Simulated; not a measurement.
# Zn3S2O: a closer look at a trial structure, part 3 of 3

The task, for Zn3S2O: get the carriers' masses and see how the gap depends on the level of theory.

DFT PBE, scalar-relativistic, plane waves, PAW.

**6. Eigenvalues a small step from each edge (r2SCAN)**

Input file input.yaml:

```yaml
crystal:
  lattice:
    - [-1.843709, 1.843709, 7.5798089]
    - [1.843709, -1.843709, 7.5798089]
    - [1.843709, 1.843709, -7.5798089]
  atoms:
    - { symbol: Zn, position: [0.686691, 0.686691, 0.0] }
    - { symbol: Zn, position: [0.313309, 0.313309, 0.0] }
    - { symbol: Zn, position: [0.0, 0.0, 0.0] }
    - { symbol: S, position: [0.406498, 0.906498, 0.5] }
    - { symbol: S, position: [0.093502, 0.593502, 0.5] }
    - { symbol: O, position: [0.75, 0.25, 0.5] }
basis:
  ecutwfc: 500
kpoints:
  mp_grid: { grid: [10, 10, 10] }
hamiltonian:
  xc: r2scan
scf:
  occupations: { method: gaussian, width: 0.02 }
output:
  forces: false
  stress: false
  eigenvalues: true
  eigenstates:
    kpoints:
      - [0.0, 0.0, 0.0]
      - [-0.005868708, 0.005868708, 0.005868708]
      - [0.005868708, -0.005868708, -0.005868708]
      - [0.005868708, -0.005868708, 0.005868708]
      - [-0.005868708, 0.005868708, -0.005868708]
      - [0.024127281, 0.024127281, -0.024127281]
      - [-0.024127281, -0.024127281, 0.024127281]
      - [0.0, 0.0, 0.008299606]
      - [0.0, 0.0, -0.008299606]
      - [0.012910761, 0.021210367, -0.012910761]
      - [-0.012910761, -0.021210367, 0.012910761]
      - [0.021210367, 0.012910761, -0.012910761]
      - [-0.021210367, -0.012910761, 0.012910761]
      - [0.013929892, 0.013929892, -0.007153292]
      - [-0.013929892, -0.013929892, 0.007153292]
      - [0.0, 0.0, 0.0]
      - [-0.005868708, 0.005868708, 0.005868708]
      - [0.005868708, -0.005868708, -0.005868708]
      - [0.005868708, -0.005868708, 0.005868708]
      - [-0.005868708, 0.005868708, -0.005868708]
      - [0.024127281, 0.024127281, -0.024127281]
      - [-0.024127281, -0.024127281, 0.024127281]
      - [0.0, 0.0, 0.008299606]
      - [0.0, 0.0, -0.008299606]
      - [0.012910761, 0.021210367, -0.012910761]
      - [-0.012910761, -0.021210367, 0.012910761]
      - [0.021210367, 0.012910761, -0.012910761]
      - [-0.021210367, -0.012910761, 0.012910761]
      - [0.013929892, 0.013929892, -0.007153292]
      - [-0.013929892, -0.013929892, 0.007153292]
    e_range: [-3.087193, 3.087193]
checkpoint:
  read: start.run
  write: ck
  compress: false
  write_wavefunctions: false
  write_every: 100000
```

The run is started by

```bash
> dft run input.yaml --threads 4 --pin off --max-ram 8192MiB --backend cpu --events-out ev --progress --plain --runs-dir out
```

Log:

```text
Warning: checkpoint.read: basis.fft_grid_basis: the saved state records [[1, -1, 0], [0, 1, 0], [1, 0, 1]]; without it this run's FFT boxes would lie on [[1, 0, 1], [0, 1, 1], [0, 0, 1]]; this run lays them on the saved basis, on which the saved density and orbitals are stored
Warning: RAYON_NUM_THREADS=4 ignored (pool sized by the plan → 4); use --threads N
Engine: dft, aarch64-unknown-linux-gnu
Pseudopotentials: kind: paw
Pseudopotential: Zn, paw, valence charge 12, recommended cutoff 500 eV (meta_gga), Zn.paw
Pseudopotential: S, paw, valence charge 6, recommended cutoff 500 eV (meta_gga), S.paw
Pseudopotential: O, paw, valence charge 6, recommended cutoff 500 eV (meta_gga), O.paw
Functional definition: r2SCAN
  parameter k0 = 0.174
  parameter k1 = 0.065
  parameter a1 = 4.9479
  exchange = r2scan_x(k0 = k0, k1 = k1, a1 = a1)
  correlation = r2scan_c
Crystal: 6 atoms, lattice volume = 103.063 Å³
Basis set: ecut = 500 eV, 2631 PW (Γ), FFT grids on a1−a2, a2, a1+a3, exchange–correlation on 160×240×108 points (64 copies of the dense FFT grid, shifted against one another)
Bands: 33, of which v1, the nominal top of the filled ones, is band 27 counted from 1 (26 counted from 0)
Symmetry: 8 space group operations
Space group: I-4m2 (ITA 119), of the structure as read, at distance tolerance 4.7e-5 Å
k-points: 102 of 1000 (time reversal used)
Non-local potential: Zn, projectors of the file, l = 0: 2, l = 1: 2, l = 2: 3, l = 3: 1
Non-local potential: S, projectors of the file, l = 0: 2, l = 1: 2, l = 2: 2
Non-local potential: O, projectors of the file, l = 0: 2, l = 1: 2, l = 2: 1
PAW form: soft (Blöchl's): semilocal exchange-correlation on the pseudo side does not see the compensation charge
PAW frozen core: Zn, regenerated for the run's functional (the file was generated under x = pbe(κ = 0.804, μ = 0.2195149727645171), c = pbe(β = 0.06672455060314922))
PAW frozen core: S, regenerated for the run's functional (the file was generated under x = pbe(κ = 0.804, μ = 0.2195149727645171), c = pbe(β = 0.06672455060314922))
PAW frozen core: O, regenerated for the run's functional (the file was generated under x = pbe(κ = 0.804, μ = 0.2195149727645171), c = pbe(β = 0.06672455060314922))
PAW one-centre angular grid: Zn, 590 points (default); XC on 261 of its mesh's 2673 points in the sphere
PAW one-centre angular grid: S, 302 points (default); XC on 160 Gauss nodes
PAW one-centre angular grid: O, 302 points (default); XC on 160 Gauss nodes
Initial density: read from a saved state, or passed on in memory by an earlier SCF of this step, an earlier step, the calling program or the single point that the run made first
Stability of the state it starts from, as read at its close in the unpolarized treatment: not read negative (Ritz values of 1 − χ₀K, real part plus size of imaginary part, from 0.97 to 1.3, by its mixing steps under the symmetry group of the SCF that read it)
Initial wavefunctions: pseudopotential atomic-orbital guess
Functional: x = r2scan, c = r2scan; τ floored in thin density (d = 2e-4 eV/Å³)
iter 1 solved again at ethr=1.70e-7 eV; its pass at ethr=3.10e-3 eV (dr2=9.19e-5 eV) is discarded
SCF iter   1: F=—  HF=-12361.279589 eV  |F-HF|=—  |Δ(HF+E_count)|=         —  Δρ=6.27e-6  dr2=4.77e-8  dr2_τ=1.11e-9  ethr=1.70e-7  ⟨swp⟩=3.0  Hψ=24347  notcnv=0
eigensolver tolerance schedule: the retry pair's looser diagonalisation over-reported the residual by 1924.69 of it (diagonalisation noise at 0.12 of the residual, at the tolerance the schedule requests for it); recorded, not acted on — ethr = c·dr2/N_el stays at c = 1.0e-1
preconditioner: auto → Resta (q_TF=auto, 2.450 Å⁻¹)  ε∞=6.4  [insulator: Δε(μ)=1.587 eV  Ē_g=11.568 eV  σ=0.020 eV  W_gap=1.00  n_scr=24 (ndim 8)  ℏωp=26.9 eV  f_vac=0.024  D(μ)=0.00/eV (n_scr^D=0)  ε∞_Penn≈6.4]
SCF iter   2: F=-12361.279588 eV  HF=-12361.279588 eV  |F-HF|=1.32e-9  |Δ(HF+E_count)|=   1.24e-7  Δρ=3.86e-6  dr2=1.03e-8  dr2_τ=1.41e-9  ethr=8.84e-11  ⟨swp⟩=4.9  Hψ=11274  notcnv=0
SCF 1 converged in 2 iterations: F = -12361.279588 eV  dr2 = 1.03e-8
NSCF: frozen V_eff on 30 k-points
SCF converged after 2 iterations
Free energy (F): -12361.279588 eV
Harris-Foulkes:  -12361.279588 eV  (|F-HF|=1.32e-9)
Internal energy: -12361.279588 eV  (E = F + TS)
E sigma→0 (E₀):  -12361.279588 eV
Fermi energy:    6.603831 eV
--- Per-component energies (eV) ---
  E_band       = 5.728503
  E_kinetic    = 778.601693
  E_local      = -6336.602814  (includes V_loc(G=0)·N_el)
  E_nonlocal   = 1963.870429
  E_hartree    = 2657.623746
  E_xc         = -626.821571
  E_vxc        = -452.790677  (∫ρ·V_xc dr)
  E_paw        = -6934.160637  (= ΣΔE_a)
  E_vpaw       = -1286.813919  (= ΣTr[D̂ρ^β])
  E_aug_tail   = 0.000917  (compensation charges beyond the density's cutoff)
  E_vtau       = 24.213266  (kinetic-family band-sum trace: ∫τ·v_τ [+ j·A + Jᵃ·Aᵃ] dr)
  E_ewald      = -3862.992021
  E_core_change = -0.799331  (= ΣΔE_core)
  E_smearing   = -0.000000  (= −TS)
  E_closure    = 0.000000  (closes the sum)
  Σ components = -12361.279588   (vs F -12361.279588, Δ=0.00e0)
--- Band table (eV; the first three rows and the last of 102) ---
  k-point 0: bands = ["-12.4580", "-7.5930", "-6.9904", "-0.7325", "-0.6500", "-0.5399", "-0.5399", "-0.3408", "-0.3182", "-0.3182", "-0.0993", "-0.0993", "-0.0834", "-0.0666", "0.0605", "0.2373", "0.3723", "0.3769", "2.0195", "3.0459", "3.4093", "3.4093", "4.4681", "4.4681", "5.5945", "5.8101", "5.8101", "7.3973", "10.7632", "10.9554", "11.3400", "11.5761", "13.8903"]
  k-point 1: bands = ["-12.4335", "-7.5040", "-6.9409", "-0.6654", "-0.6164", "-0.5389", "-0.5182", "-0.3497", "-0.3138", "-0.2620", "-0.1842", "-0.0855", "-0.0792", "-0.0231", "0.1020", "0.2503", "0.3660", "0.3756", "1.8011", "2.7478", "3.2615", "3.5821", "4.1656", "4.4793", "5.0697", "5.3909", "5.5604", "8.1501", "11.3850", "11.5102", "11.7776", "11.8983", "13.3738"]
  k-point 2: bands = ["-12.3705", "-7.2583", "-6.8128", "-0.6288", "-0.5270", "-0.4601", "-0.4334", "-0.3732", "-0.2850", "-0.2347", "-0.1073", "-0.0906", "-0.0081", "0.0164", "0.1781", "0.2518", "0.3410", "0.3989", "1.4007", "2.1798", "2.8668", "3.3423", "3.8267", "4.2216", "4.4241", "4.8795", "5.0654", "9.3004", "11.7002", "12.2137", "12.2917", "12.7009", "13.0069"]
  k-point 101: bands = ["-12.4573", "-7.5982", "-6.9936", "-0.7358", "-0.5971", "-0.5111", "-0.5111", "-0.3975", "-0.3975", "-0.3376", "-0.0661", "-0.0615", "-0.0357", "-0.0357", "0.0989", "0.2358", "0.3780", "0.5086", "1.5383", "3.2363", "3.2363", "3.6387", "4.5634", "4.8898", "4.8898", "5.5365", "5.5365", "8.9409", "10.2740", "10.4331", "11.0957", "12.1534", "13.6668"]
```

Wall time 24 s (4 threads of Arm Neoverse V2, shared host); peak memory 0.79 GiB.

The search puts the valence top at k = (0.000, 0.000, 0.000) and the conduction bottom at (0.000, 0.000, 0.000), 1.59 eV apart.

Effective masses from the curvature, by central differences over 0.02 1/Å, in electron masses along Cartesian directions (n/a: flat, of the wrong sign, or not an extremum):

| carrier | band | x | y | z | [110] | [101] | [011] | [111] |
| --- | --- | --- | --- | --- | --- | --- | --- | --- |
| hole | 27 | 5.90 | 5.90 | 1.32 | 0.78 | 2.16 | 2.16 | 0.90 |
| hole | 26 | 0.16 | 0.16 | 1.32 | 0.20 | 0.29 | 0.29 | 0.28 |
| electron | 28 | 0.20 | 0.20 | 0.16 | 0.20 | 0.18 | 0.18 | 0.18 |

**7. The levels side by side**

| level | gap (eV) | pressure (GPa) | CPU time | against the first |
| --- | --- | --- | --- | --- |
| PBE | 1.11 | 0.0 | 4.8 min | × 1 |
| r2SCAN | 1.59 | -3.1 | 9.1 min | × 1.9 |

All at the geometry relaxed with the first.

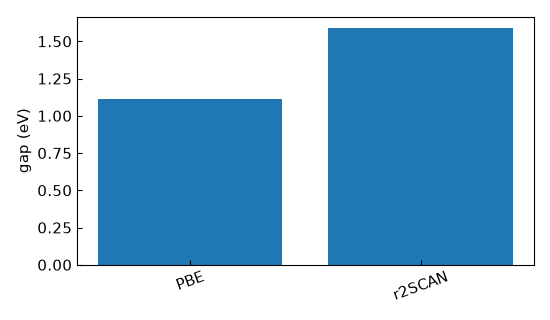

The gap at each level.

**8. Outcome**

The summary covers parts 1 to 3.

```
                                              quantity                                         value
                                     gap over the zone                               1.11 eV, direct
         valence top, conduction bottom (fractional k)  (0.000, 0.000, 0.000), (0.000, 0.000, 0.000)
                                           hole masses  0.14 to 6.24 m0 along the directions sampled
                                       electron masses  0.13 to 0.16 m0 along the directions sampled
                                          gap (r2SCAN)                   1.59 eV, direct on the path
                                Bader charges (r2SCAN)         Zn +0.97 to +1.11, S -0.97, O -1.26 e
                            gap over the zone (r2SCAN)                               1.59 eV, direct
valence top, conduction bottom (fractional k) (r2SCAN)  (0.000, 0.000, 0.000), (0.000, 0.000, 0.000)
                                  hole masses (r2SCAN)  0.16 to 5.90 m0 along the directions sampled
                              electron masses (r2SCAN)  0.16 to 0.20 m0 along the directions sampled
```

What this shows: The curvatures give 0.13 to 0.16 m0 for electrons and 0.14 to 6.24 m0 for holes. These cover the sampled directions only. The gap runs from 1.11 eV with PBE to 1.59 eV with r2SCAN. At this fixed cell r2SCAN gives -3.1 GPa, so it would relax to a smaller volume.
